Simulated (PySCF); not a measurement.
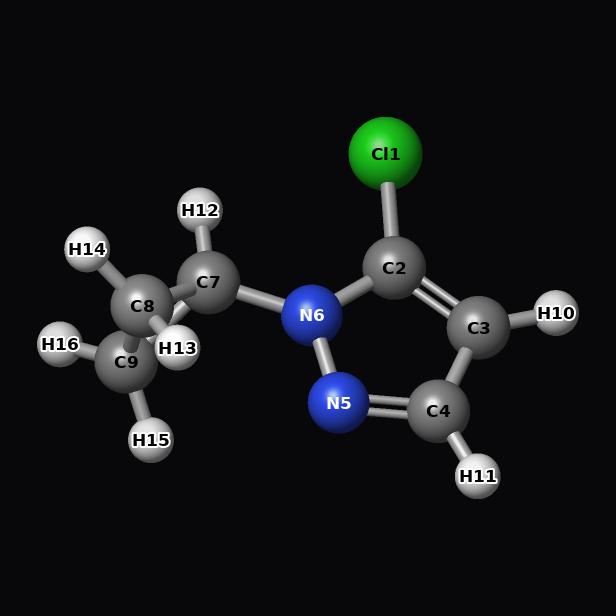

Computed geometry: GFN2-xTB optimisation. No frequency run is at hand to confirm it as a minimum. Electric field gradients from the ground-state density, PBE0/pcSseg-1 (PySCF 2.14.0), non-relativistic apart from any core potentials.

Give the largest field-gradient component, the quadrupole coupling constant and the asymmetry for 35Cl at Cl1 (Q = −81.7 mb), 14N at N5 (Q = 20.44 mb), 14N at N6 (Q = 20.44 mb), 2H at H10 (Q = 2.86 mb), 2H at H11 (Q = 2.86 mb), 2H at H12 (Q = 2.86 mb), 2H at H13 (Q = 2.86 mb).

```
atom  V_zz (a.u.)  e²qQ/h (MHz)     η
 Cl1        4.064         −78.0  0.03
  N5       −0.986         −4.74  0.76
  N6       −0.722         −3.47  0.32
 H10        0.353         0.237  0.08
 H11        0.345         0.232  0.07
 H12        0.314         0.211  0.15
 H13        0.329         0.221  0.06
```

Run time: the PBE0/pcSseg-1 NMR shielding run behind this (16 atoms in its input) needed 41 s (wall time) on one thread of Arm Neoverse V1, with a peak memory of 0.85 GiB. The host was shared, so the time is rough.
